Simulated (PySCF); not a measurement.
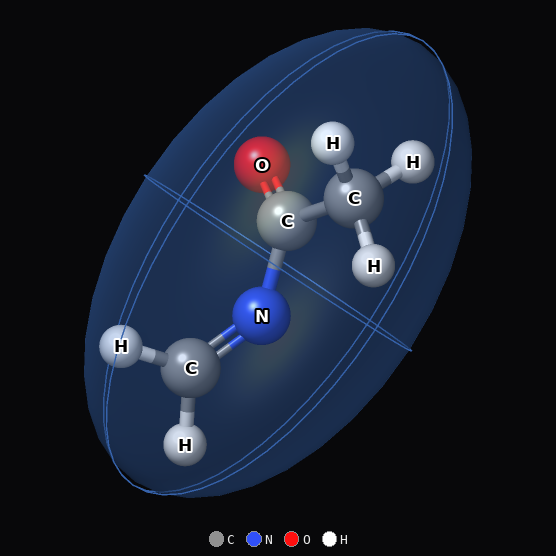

The ellipsoid shows the static dipole polarisability: its half-axes are proportional to the principal values. Geometry: a frame of a GFN2-xTB molecular-dynamics simulation, not a minimum. Computed with PBE0/def2-SVPD (PySCF 2.14.0).

**How large and how anisotropic is the polarisability?**

Principal values 37.6, 44.7, 67.9 bohr³; mean 50.1 bohr³ (7.42 Å³); anisotropy 27.5 bohr³, so the longest axis is 1.81 times the shortest.

Run time: the TDDFT PBE0/def2-SVPD run behind this (10 atoms in its input) took 11 s (wall time) on one thread of Arm Neoverse V1, with a peak memory of 0.58 GiB. The host was shared, so the time is rough.
